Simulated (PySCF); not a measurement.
**CH3O− (SMILES C[O-]): QCISD(T)/STO-3G**

What is the energy change on altering one bond length of CH3O− at QCISD(T)/STO-3G? Input form: a Python script.

Program for the calculation: PySCF 2.14.0.

12 further runs of the same task are left out: 4 that didn't finish, 8 set aside as unsound or not needed.

### 1 The system as given

The species is CH3O− (5 atoms), meant as a singlet with charge -1. SMILES: `C[O-]`. Geometry: relaxed at PBE0-D4/def2-TZVPD.

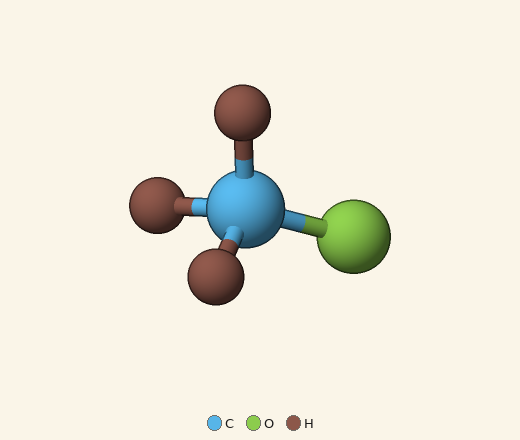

Viewed from a chosen angle; carbon blue, oxygen green, hydrogen brown.

### 2 A single-point energy at QCISD(T)/STO-3G

run.py reads:

```python
from pyscf import gto, scf, cc

mol = gto.M(
    atom='''
C    0.023600  -0.019000  -0.005800
O    1.039000  -0.838200  -0.254900
H   -1.013900  -0.475800  -0.098000
H   -0.049300   0.896000  -0.677200
H    0.000600   0.437000   1.035800
''',
    charge=-1,
    max_memory=1860,
    verbose=3,
    basis='sto-3g',
)

myscf = scf.RHF(mol)
myscf.conv_tol = 1e-10
myscf.kernel()
if not myscf.converged:
    myscf = myscf.newton().run(myscf.mo_coeff, myscf.mo_occ)

mycc = cc.QCISD(myscf, frozen=2)
mycc.kernel()
e_t = mycc.qcisd_t()
energy = mycc.e_tot + e_t
print(f'total energy: {energy:.8f} hartree')
```

Command:

```bash
OMP_NUM_THREADS=1 python run.py
```

Standard output:

```text
converged SCF energy = -112.704442977315
E(QCISD) = -112.812764586102  E_corr = -0.1083216087869058
QCISD(T) correction = -0.00239456610869338
total energy: -112.81515915 hartree
```

Wall time 0.76 s (1 thread of Arm Neoverse V1, shared host); peak memory 0.1 GiB.

### 3 The distorted shape, same level

calc.py reads:

```python
from pyscf import gto, cc

system = gto.M(
    atom='''
C      0.292571    -3.148322     2.272840
O      2.211399    -4.696385     1.802109
H     -1.668020    -4.011548     2.098607
H     -0.093163     1.693195    -1.279723
H      0.249107    -2.286606     4.241178
''',
    spin=0,
    max_memory=1860,
    unit='bohr',
    basis='sto-3g',
    charge=-1,
    verbose=3,
)

mf = system.RHF()
mf.conv_tol = 1e-10
mf.kernel()
if not mf.converged:
    mf = mf.newton().run(mf.mo_coeff, mf.mo_occ)

mycc = cc.QCISD(mf, frozen=2)
mycc.kernel()
e_t = mycc.qcisd_t()
e_final = mycc.e_tot + e_t
print(f'total energy: {e_final:.8f} hartree')
```

Command:

```bash
OMP_NUM_THREADS=1 python calc.py
```

Standard output:

```text
converged SCF energy = -112.485606049464
E(QCISD) = -112.6771437455623  E_corr = -0.1915376960982179
QCISD(T) correction = -0.0223744603131092
total energy: -112.69951821 hartree
```

Run time: 1 s. Hardware: 1 thread of Arm Neoverse V1, shared host; peak memory 0.12 GiB.

### 4 Results

Level: QCISD(T)/STO-3G, 2 core orbitals frozen.

```
                                                              quantity          value
                                             first shape: total energy  -112.81516 Eh
                      first shape: HOMO energy (Hartree–Fock orbitals)        4.29 eV
                      first shape: LUMO energy (Hartree–Fock orbitals)       26.82 eV
    first shape: HOMO–LUMO gap (to an unbound level, set by the basis)       22.53 eV
              first shape: correlation energy (2 core orbitals frozen)     -110.7 mEh
                                           first shape: (T) correction      -2.39 mEh
                                            first shape: T1 diagnostic          0.017
                                         distorted shape: total energy  -112.69952 Eh
                  distorted shape: HOMO energy (Hartree–Fock orbitals)        5.71 eV
                  distorted shape: LUMO energy (Hartree–Fock orbitals)       11.02 eV
distorted shape: HOMO–LUMO gap (to an unbound level, set by the basis)        5.31 eV
          distorted shape: correlation energy (2 core orbitals frozen)     -213.9 mEh
                                       distorted shape: (T) correction     -22.37 mEh
                                        distorted shape: T1 diagnostic          0.123
     energy change with the C1–H4 bond stretched from 1.137 to 3.184 Å       3.147 eV
```

What this shows: With the C1–H4 bond stretched from 1.137 to 3.184 Å the energy rises by 3.15 eV (73 kcal/mol). The first shape isn't relaxed at this level, so the change isn't measured from a minimum. The minimal basis adds a large error of its own. Mulliken charges (first shape) of the mean-field density run from -0.65 on O2 to -0.02 on C1. The triples (first shape) make up 2.2 % of the correlation energy. The HOMO (first shape) lies at positive energy, 4.29 eV: the electron is unbound at this level or held by a compact basis; values depend on the basis. The T1 diagnostic (distorted shape) of 0.123 is above the customary mark for such species, so a single reference may not serve. The triples (distorted shape) make up 10.5 % of the correlation energy.
